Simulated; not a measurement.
## Electronic structure of CH2OSi2 in real space

Input

```
crystal:
  periodic: [false, false, false]
  atoms:
    - {symbol: C, position_ang: [-0.387150, 1.694401, -0.291090]}
    - {symbol: O, position_ang: [0.098335, -0.634406, -1.176699]}
    - {symbol: Si, position_ang: [-0.974554, 0.081542, -0.152891]}
    - {symbol: Si, position_ang: [0.868916, 0.985966, -1.464000]}
    - {symbol: H, position_ang: [-2.008940, -0.766685, 0.508741]}
    - {symbol: H, position_ang: [-0.606156, 2.680591, 0.094652]}
basis:
  gaussian: {orbitals: def2-TZVPD}
total_charge: 0
magnetization: {spin_polarized: false}
hamiltonian: {xc: {name: PBE0}}
output: {forces: true, orbitals: {seedname: orbitals}}
```

Launched as:

```sh
dft run input.yaml --threads 1 --pin off --max-ram 2610MiB --events-out events.jsonl --progress --plain --runs-dir runs
```

Geometry: B3LYP/6-31G*.

Computed with isolated molecule in a Gaussian basis; Kohn-Sham density functional theory, functional PBE0.

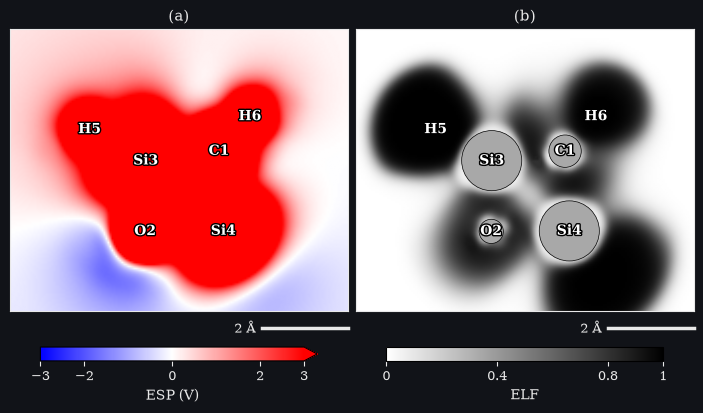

Figure 1. (a) electrostatic potential; (b) ELF on the molecular plane. Grey discs cover the atomic cores in the ELF map.

### What do the fields say about this system?

The section cuts through C, O, Si and H sites.
Si–O (1.65 Å): the ELF peaks at about 0.85 between the atoms; a shared but strongly polarised pair.
C–Si (1.72 Å): the ELF peaks at about 0.90 between the atoms: a covalent bond.
Si–Si (2.44 Å): the ELF is about 0.25 at the midpoint.
C–H (1.08 Å): the ELF climbs to about 1 towards the hydrogen, as it does in any bond to H: a covalent bond by its length.
Si–O (1.82 Å): the ELF peaks at about 0.85 between the atoms (a polar covalent bond).
The ELF also peaks beside Si4 and O2, away from the bonds: lone-pair regions.
In this plane, outside the dense part of the molecule, the potential is most negative (−1.7 V) near O2.

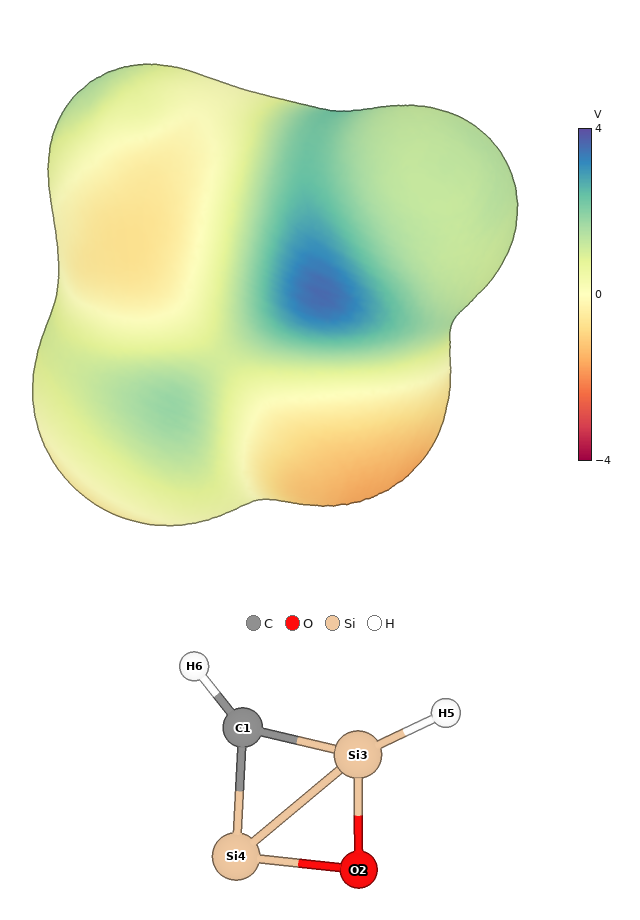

Figure 2. The electrostatic potential painted on the density surface at 0.004 e/bohr³, seen at a tilt; the colour scale runs from red (negative) to blue (positive). The bare structure is drawn below in the same view.

### Which sites attract a positive test charge, and which a negative one?

A positive charge is drawn to the negative regions and a negative charge to the positive ones. The most negative region (about −1.6 V, or −37 kcal/mol for a unit charge) lies over O2, the most positive (about +3.5 V, or +81 kcal/mol for a unit charge) over Si3. O2 is a likely acceptor of a hydrogen bond.

### What dipole moment does the calculation give?

Its dipole moment is 2.49 D.

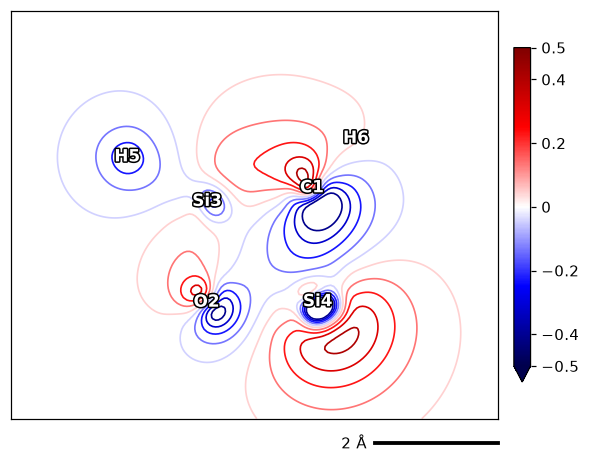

Figure 3. One frontier orbital on the molecular plane (values in Å⁻³ᐟ²; the overall sign is arbitrary).

### Which orbital is it: HOMO or LUMO?

The HOMO, at −6.59 eV. Its weight (Hirshfeld) is mainly on Si4 (about 60 %), C1 (about 20 %) and Si3 (about 10 %); it is symmetric in the molecular plane (an in-plane orbital: σ, lone-pair or in-plane π type).

Time and hardware: the run behind this (6 atoms in its input) took 4.2 s (wall time) on one thread of Intel Xeon 6975P-C (Granite Rapids). The host was shared, and the program was a development build.
